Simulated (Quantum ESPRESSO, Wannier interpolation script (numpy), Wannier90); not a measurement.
# 1T HfTe2 monolayer: spin Hall conductivity from Wannier functions, part 2 of 3

Aim: the intrinsic spin Hall conductivity of 1T HfTe2 monolayer and its change with filling.

Quantum ESPRESSO and Wannier90; PBE, plane waves, spinors with spin–orbit coupling; Wannier interpolation.

So far. Step 3 (Relaxation): Over 8 geometries the lattice constant goes from 3.962 to 3.974 Å and the thickness between the outer atoms from 3.56 to 3.54 Å; the total force ends at 0.014 eV/Å. Step 4 (SCF on spinors): The run, held to time reversal, converged; its Fermi energy lies at 1.23 eV on this program's zero.

**8. Wannier90**

Level of this step: PBE plane-wave DFT on spinors with spin-orbit coupling, PseudoDojo norm-conserving fully relativistic potentials; Wannier functions (Wannier90).

The subspace is chosen for smoothness across the zone with the frozen states kept; with no localisation steps the functions are the projections of the trial orbitals on that subspace.

The input, w.win:

```
num_wann = 28
num_bands = 94
exclude_bands = 1-28
dis_win_max = 18.1
dis_froz_max = 4.23
dis_num_iter = 100
dis_conv_tol = 1e-7
dis_mix_ratio = 0.8
num_iter = 0
conv_tol = 1e-6
conv_window = 4
num_print_cycles = 50
guiding_centres = true
spinors = true
spn_formatted = true
write_u_matrices = true
begin projections
f=-0.000000,-0.000000,0.500000:s;d
f=0.333333,0.666667,0.606683:s;p
f=0.666667,0.333333,0.393317:s;p
end projections
begin unit_cell_cart
ang
 3.97432349 0.00000000 0.00000000
 -1.98716175 3.44186511 0.00000000
 0.00000000 0.00000000 16.61000000
end unit_cell_cart
begin atoms_frac
Hf -0.00000000 -0.00000000 0.50000000
Te 0.33333333 0.66666667 0.60668289
Te 0.66666667 0.33333333 0.39331711
end atoms_frac
mp_grid = 4 4 1
begin kpoints
 0.0000000000 0.0000000000 0.0000000000
 0.0000000000 0.2500000000 0.0000000000
 0.0000000000 0.5000000000 0.0000000000
 ... (the rest of the uniform mesh)
end kpoints
```

Run with:

```console
OMP_NUM_THREADS=1 mpirun -n 4 wannier90.x w > wannier90.out
```

The program printed:

```text
[excerpt: banners, tables of k-points and intermediate centres left out]
                                    SYSTEM
                                    ------
                              Lattice Vectors (Ang)
                    a_1     3.974323   0.000000   0.000000
                    a_2    -1.987162   3.441865   0.000000
                    a_3     0.000000   0.000000  16.610000
                   Unit Cell Volume:     227.20961  (Ang^3)
                        Reciprocal-Space Vectors (Ang^-1)
                    b_1     1.580945   0.912759  -0.000000
                    b_2     0.000000   1.825518   0.000000
                    b_3     0.000000  -0.000000   0.378277
 *----------------------------------------------------------------------------*
 |   Site       Fractional Coordinate          Cartesian Coordinate (Ang)     |
 +----------------------------------------------------------------------------+
 | hf   1   0.00000   0.00000   0.50000   |    0.00000   0.00000   8.30500    |
 | te   1   0.33333   0.66667   0.60668   |   -0.00000   2.29458  10.07700    |
 | te   2   0.66667   0.33333   0.39332   |    1.98716   1.14729   6.53300    |
 *----------------------------------------------------------------------------*
                                ------------
                                K-POINT GRID
                                ------------
             Grid size =  4 x  4 x  1      Total points =   16
 *---------------------------------- MAIN ------------------------------------*
 |  Number of Wannier Functions               :                28             |
 |  Number of Objective Wannier Functions     :                28             |
[... cut ...]
 | Iter  Delta Spread     RMS Gradient      Spread (Ang^2)  |<-- CONV
 +--------------------------------------------------------------------+<-- CONV
 Initial State
      0     0.585E+02     0.0000000000       58.5302063790  <-- CONV
 Final State
  WF centre and spread    1  (  0.000001,  0.000000,  8.305001 )     2.62111026
  WF centre and spread    2  ( -0.000001, -0.000000,  8.304998 )     2.62111025
  WF centre and spread    3  ( -0.000000,  0.000000,  8.305000 )     2.40489660
  WF centre and spread    4  (  0.000000,  0.000000,  8.305000 )     2.40489660
  WF centre and spread    5  (  0.000000,  0.000000,  8.305000 )     1.66042472
  WF centre and spread    6  ( -0.000000, -0.000000,  8.305000 )     1.66042472
  WF centre and spread    7  ( -0.000000,  0.000000,  8.305000 )     1.66042415
  WF centre and spread    8  (  0.000000, -0.000000,  8.305000 )     1.66042415
  WF centre and spread    9  (  0.000000,  0.000000,  8.305000 )     2.00401473
  WF centre and spread   10  ( -0.000000, -0.000000,  8.305000 )     2.00401473
  WF centre and spread   11  (  0.000000, -0.000000,  8.305000 )     2.00401356
  WF centre and spread   12  ( -0.000000,  0.000000,  8.305000 )     2.00401357
  WF centre and spread   13  ( -0.000018,  2.294587, 10.062981 )     1.45732312
  WF centre and spread   14  ( -0.000018,  2.294587, 10.062981 )     1.45732355
  WF centre and spread   15  ( -0.000000,  2.294577, 10.105216 )     2.40781842
  WF centre and spread   16  ( -0.000000,  2.294577, 10.105216 )     2.40781936
  WF centre and spread   17  (  0.000019,  2.316162, 10.030369 )     2.29496973
  WF centre and spread   18  (  0.000019,  2.316163, 10.030369 )     2.29497114
  WF centre and spread   19  ( -0.000000,  2.271810, 10.030369 )     2.29499638
  WF centre and spread   20  ( -0.000000,  2.271809, 10.030368 )     2.29499796
  WF centre and spread   21  (  1.987180,  1.147278,  6.547019 )     1.45732349
  WF centre and spread   22  (  1.987180,  1.147278,  6.547019 )     1.45732306
  WF centre and spread   23  (  1.987162,  1.147288,  6.504784 )     2.40781924
  WF centre and spread   24  (  1.987162,  1.147288,  6.504784 )     2.40781830
  WF centre and spread   25  (  1.987143,  1.125703,  6.579631 )     2.29497102
  WF centre and spread   26  (  1.987143,  1.125703,  6.579631 )     2.29496961
  WF centre and spread   27  (  1.987162,  1.170056,  6.579632 )     2.29499775
  WF centre and spread   28  (  1.987162,  1.170056,  6.579631 )     2.29499618
  Sum of centres and spreads ( 15.897294, 27.534921,232.539999 )    58.53020636
         Spreads (Ang^2)       Omega I      =    44.347527000
        ================       Omega D      =     0.082038014
                               Omega OD     =    14.100641365
    Final Spread (Ang^2)       Omega Total  =    58.530206379
 Writing checkpoint file w.chk... done
 *---------------------------------------------------------------------------*
 |                               PLOTTING                                    |
 *---------------------------------------------------------------------------*
 All done: wannier90 exiting
```

Numbers from this step:

```yaml
gauge_invariant_spread: 44.35 Å²
diagonal_spread: 0.08204 Å²
off_diagonal_spread: 14.10 Å²
total_spread: 58.53 Å²
```

**9. Check of the interpolation**

Before any sum the model is held against the path.

The input, w.win:

```
(the same file with)
geninterp = true
```

Run with:

```console
OMP_NUM_THREADS=1 postw90.x w > geninterp.out
```

The program printed:

```text
[excerpt: banners, tables of k-points and intermediate centres left out]
                                    SYSTEM
                                    ------
                              Lattice Vectors (Ang)
                    a_1     3.974323   0.000000   0.000000
                    a_2    -1.987162   3.441865   0.000000
                    a_3     0.000000   0.000000  16.610000
                   Unit Cell Volume:     227.20961  (Ang^3)
                        Reciprocal-Space Vectors (Ang^-1)
                    b_1     1.580945   0.912759  -0.000000
                    b_2     0.000000   1.825518   0.000000
                    b_3     0.000000  -0.000000   0.378277
 *----------------------------------------------------------------------------*
 |   Site       Fractional Coordinate          Cartesian Coordinate (Ang)     |
 +----------------------------------------------------------------------------+
 | hf   1   0.00000   0.00000   0.50000   |    0.00000   0.00000   8.30500    |
 | te   1   0.33333   0.66667   0.60668   |   -0.00000   2.29458  10.07700    |
 | te   2   0.66667   0.33333   0.39332   |    1.98716   1.14729   6.53300    |
 *----------------------------------------------------------------------------*
 *-------------------------------- POSTW90 -----------------------------------*
 |  Number of Wannier Functions               :                28             |
 |  Number of electrons per state             :                 1             |
 |  Scissor shift applied to conduction bands :             0.000             |
 |  Number of valence bands                   :       not defined             |
 |  Fermi energy (eV)                         :             0.000             |
 |  Output verbosity (1=low, 5=high)          :                 1             |
[... cut ...]
 *----------------------------------------------------------------------------*
 *----------------------------------------------------------------------------*
 *------------------------Generic Band Interpolation--------------------------*
 |  Compute Properties at given k-points      :                 T             |
 |  Calculate band gradients                  :                 F             |
 |  Write data into a single file             :                 T             |
 *----------------------------------------------------------------------------*
 *---------------------------------- K-MESH ----------------------------------*
 +----------------------------------------------------------------------------+
 |                    Distance to Nearest-Neighbour Shells                    |
 |                    ------------------------------------                    |
 |          Shell             Distance (Ang^-1)          Multiplicity         |
 |          -----             -----------------          ------------         |
 +----------------------------------------------------------------------------+
 | The b-vectors are chosen automatically                                     |
 | The following shells are used:                       1,  2                 |
 +----------------------------------------------------------------------------+
 |                        Shell   # Nearest-Neighbours                        |
 |                        -----   --------------------                        |
 |                          1               2                                 |
 |                          2               6                                 |
 +----------------------------------------------------------------------------+
 | Completeness relation is fully satisfied [Eq. (B1), PRB 56, 12847 (1997)]  |
 +----------------------------------------------------------------------------+
 |                  b_k Vectors (Ang^-1) and Weights (Ang^2)                  |
 |                  ----------------------------------------                  |
 |            No.         b_k(x)      b_k(y)      b_k(z)        w_b           |
 |            ---        --------------------------------     --------        |
 +----------------------------------------------------------------------------+
 |                           b_k Directions (Ang^-1)                          |
 |                           -----------------------                          |
 |            No.           x           y           z                         |
 |            ---        --------------------------------                     |
 +----------------------------------------------------------------------------+
 Reading restart information from file w.chk :
 written on   at 00:02:21 ... done
 *---------------------------------------------------------------------------*
 |                      Generic Band Interpolation routines                  |
 *---------------------------------------------------------------------------*
 |                                All done.                                  |
 *---------------------------------------------------------------------------*
 *===========================================================================*
 *===========================================================================*
 All done: postw90 exiting
```

Wannier model against the run's bands. Electronic bands along the path, in eV, zero at the Fermi level; # counts the bands kept:

| point | #9 | #10 | #11 | #12 | #13 | #14 | #15 | #16 |
| --- | --- | --- | --- | --- | --- | --- | --- | --- |
| Γ | 0.03 | 0.03 | 0.65 | 0.65 | 0.78 | 0.78 | 0.92 | 0.92 |
| M | -1.99 | -1.99 | -1.00 | -1.00 | 0.01 | 0.01 | 2.30 | 2.30 |
| K | -2.16 | -2.16 | -2.12 | -2.12 | 1.61 | 1.61 | 1.96 | 1.96 |
| Γ | 0.03 | 0.03 | 0.65 | 0.65 | 0.78 | 0.78 | 0.92 | 0.92 |

The same for DFT:

| point | #9 | #10 | #11 | #12 | #13 | #14 | #15 | #16 |
| --- | --- | --- | --- | --- | --- | --- | --- | --- |
| Γ | 0.03 | 0.03 | 0.65 | 0.65 | 0.78 | 0.78 | 0.92 | 0.92 |
| M | -1.99 | -1.99 | -1.00 | -1.00 | 0.01 | 0.01 | 2.30 | 2.30 |
| K | -2.18 | -2.18 | -2.16 | -2.16 | 1.50 | 1.50 | 1.93 | 1.93 |
| Γ | 0.03 | 0.03 | 0.65 | 0.65 | 0.78 | 0.78 | 0.92 | 0.92 |

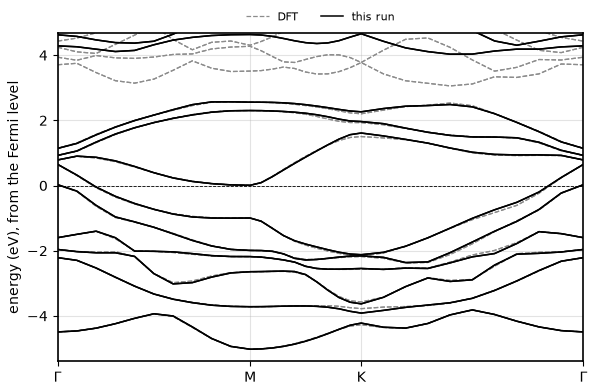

Electronic bands along the path; dashed: DFT.

Numbers from this step:

* miss along the path near the Fermi energy, r.m.s.: 0.0218 eV
* miss along the path near the Fermi energy, largest: 0.0932 eV

**10. Interpolation on dense meshes**

The spin Berry curvature peaks sharply where spin–orbit coupling splits states near the Fermi energy, so the sum is repeated on finer meshes, and a temperature smooths the occupation step.

A script takes Wannier90's subspace and gauge as they are, with no iterations of its own, and reads the exact spin matrices. Pairs of states closer than 0.02 eV are damped in the spin and orbital sums (the key broadening serves the optics alone). Meshes are rounded to multiples of the Wannier mesh, and the results are averaged over the point group, which imposes its zeros and equalities. The cell holds 16.6 Å along the normal, vacuum included. Logs give S/cm of that cell; tables and results give the sheet's conductance, and components with a current or field along the normal have no meaning.

The input, berry.in:

```
seed = w
model = wannier90
reduce_mesh = true
fermi_energy = 1.22814
temperature = 100
threads = 4
electrons = 16
meshes = 48 48 1  100 100 1  152 152 1
outer_window = -10.91 18.1
frozen_window = -10.91 4.23
broadening = 0.05
filled_bands = 16
```

Run with:

```console
python berry.py berry.in
```

The program printed:

```text
Wannier interpolation of Berry-phase quantities

 bands 94, functions 28, k-points 16 (4 4 1), neighbours 8
 states in the outer window: 84 to 92; frozen: 22 to 22
 subspace: Omega_I = 44.3475 A^2 [...]; least singular value of the projections 3.03e-01; [...]; share on the trial orbitals 0.9383
 total spread 58.5302 A^2
   n      centre (A)                     spread (A^2)
   1    0.0000    0.0000    8.3050     2.6211
   2    0.0000    0.0000    8.3050     2.6211
   3    0.0000    0.0000    8.3050     2.4049
   4    0.0000    0.0000    8.3050     2.4049
   5    0.0000    0.0000    8.3050     1.6604
   6    0.0000    0.0000    8.3050     1.6604
[...]
sums are averaged over 24 operations of the point group (12 with time reversal)
 Fermi level of the model for 16 electrons at 100 K: 1.2900 eV (+62 meV from the typed one)
 model ready after 1 s

 anomalous Hall conductivity at the Fermi level (S/cm)
   mesh            T = 0: yz          zx          xy    |  T: yz          zx          xy       seconds   points summed
   48   48    1          0.0         0.0         0.0  |         0.0         0.0         0.0       0.8      2304
  100  100    1          0.0         0.0         0.0  |         0.0         0.0         0.0       0.4      1040
  152  152    1          0.0         0.0         0.0  |         0.0         0.0         0.0       0.8      2240
 mesh 48 48 1: spin Hall z:xy x:yz y:zx       2.9       0.8       2.8; orbital    -139.7      38.7    -406.2; Nernst   0.000   0.000   0.000
 mesh 100 100 1: spin Hall z:xy x:yz y:zx       6.4       0.7       2.7; orbital    -136.6      39.0    -405.6; Nernst   0.000   0.000   0.000
 mesh 152 152 1: spin Hall z:xy x:yz y:zx       4.9       0.7       2.7; orbital    -137.4      38.9    -405.1; Nernst   0.000   0.000   0.000
 largest part removed by the averaging on the shifted mesh 48 48 1 (noise of model and mesh): ahc 0, shc 1, ohc 2

 at the Fermi level, T = 100 K: states below 16.001, density of states 1.110 /eV a cell
[...]
plasma energies xx yy zz (eV):    1.561    1.561    0.000
[...]
spin Hall conductivity ((hbar/e) S/cm); rows current, columns field
   x        24.1        0.0        0.0
             0.0      -24.1        0.7
             0.0       -2.7        0.0
   y         0.0      -24.1       -0.7
           -24.1        0.0        0.0
             2.7        0.0        0.0
   z         0.0        4.9        0.0
            -4.9        0.0        0.0
             0.0        0.0        0.0
 orbital (atom-centred) Hall conductivity ((hbar/e) S/cm); rows current, columns field
   x      -233.3        0.0        0.0
             0.0      233.3       38.9
             0.0      405.1        0.0
   y         0.0      233.3      -38.9
           233.3        0.0        0.0
          -405.1        0.0        0.0
   z         0.0     -137.4        0.0
           137.4        0.0        0.0
             0.0        0.0        0.0
[...]
hybrid Wannier centres of the lowest 16 bands of the model
   normal  place   least direct gap (eV)   Z2
   b3      0.0          0.134                  0

 done after 3 s
```

Run time: 3.5 s. Hardware: 4 threads; peak memory 0.14 GiB; 9.4 s of CPU time.

Counting electrons on the dense mesh moves the Fermi energy by +62 meV from the typed one; the mesh and smearing of the self-consistent run and the miss of the model all enter. All sums of the script use the moved value.

The model follows the run's bands within 1.5 eV of the Fermi energy to 22 meV r.m.s. and 93 meV at worst, inside the 50 and 400 meV that were set as limits.

On the meshes from coarse to fine the spin Hall component z:xy at 100 K reads 0.012, 0.027 and 0.021 (hbar/e) e²/h. The value is small, and the last step changes it by about 0.006.

Hybrid Wannier centre against k along the second vector; 7 of 16 lines; values in fraction of the first vector:

| k along the second vector | 1 | 2 | 3 | 4 | 5 | 6 | 7 |
| --- | --- | --- | --- | --- | --- | --- | --- |
| 0.0 | 0.265 | 0.265 | 0.301 | 0.301 | 0.325 | 0.325 | 0.434 |
| 0.1 | 0.232 | 0.258 | 0.29 | 0.296 | 0.328 | 0.33 | 0.421 |
| 0.2 | 0.249 | 0.265 | 0.286 | 0.291 | 0.332 | 0.333 | 0.425 |
| 0.3 | 0.275 | 0.28 | 0.287 | 0.288 | 0.334 | 0.335 | 0.427 |
| 0.4 | 0.283 | 0.286 | 0.295 | 0.297 | 0.342 | 0.343 | 0.428 |
| 0.5 | 0.285 | 0.285 | 0.301 | 0.301 | 0.349 | 0.349 | 0.43 |
| 0.6 | 0.283 | 0.286 | 0.295 | 0.297 | 0.342 | 0.343 | 0.428 |
| 0.7 | 0.275 | 0.28 | 0.287 | 0.288 | 0.334 | 0.335 | 0.427 |
| 0.8 | 0.249 | 0.265 | 0.286 | 0.291 | 0.332 | 0.333 | 0.425 |
| 0.9 | 0.232 | 0.258 | 0.29 | 0.296 | 0.328 | 0.33 | 0.421 |
| 1.0 | 0.265 | 0.265 | 0.301 | 0.301 | 0.325 | 0.325 | 0.434 |

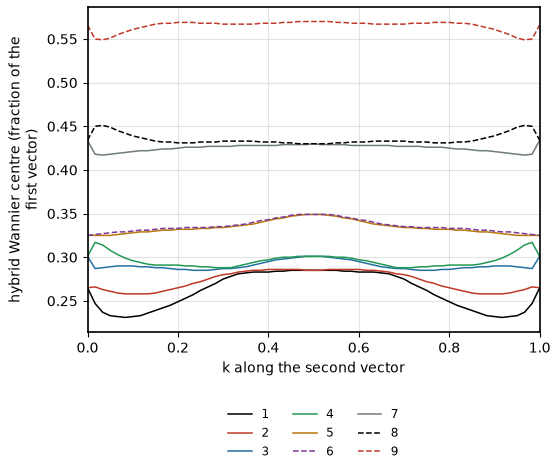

Hybrid Wannier centre, plotted against k along the second vector.

The flow of the hybrid Wannier centres of the lowest 16 bands gives Z₂ = 0; the Fermi energy cuts bands, so no quantised response follows.

T = 100 K, mesh [152, 152, 1]. Spin Hall conductivity, z:xy against shift of the Fermi energy, zero at the neutral filling:

| shift of the Fermi energy (eV) | spin Hall conductivity, z:xy ((hbar/e) e²/h) |
| --- | --- |
| -1.4 | 0.268 |
| -1.2 | 0.307 |
| -1.0 | 0.353 |
| -0.8 | 0.429 |
| -0.6 | 0.469 |
| -0.4 | 0.429 |
| -0.2 | 0.289 |
| 0.0 | 0.0210 |
| 0.2 | -0.187 |
| 0.4 | -0.266 |
| 0.6 | -0.106 |
| 0.8 | -0.336 |
| 1.0 | -0.387 |
| 1.2 | -0.352 |
| 1.4 | -0.242 |

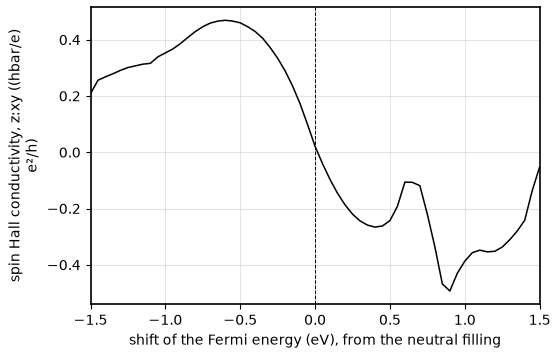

Spin Hall conductivity, z:xy against shift of the Fermi energy.

(Continued in part 3 of 3.)

[Logs and program files are shortened in this print: banners, set-up blocks, solver, clock and traceback lines can be left out without a mark of their own.]

[Logs are printed without paths, hosts, clocks, repeated set-up lines and the standing remarks that a program may print on its own settings, such as how far it seeks lower states.]

[Hosts, paths, dates, database ids (printed as entryN), source tags and the programs' standing remarks are cut or masked in the printed files.]

[Where a cell is said to come from a database of computed structures, the database is the Materials Project.]

[Lattice constants of own cells that a recipe calls measured were typed without a cited source.]

[This study's Quantum ESPRESSO runs used version 7.5.]
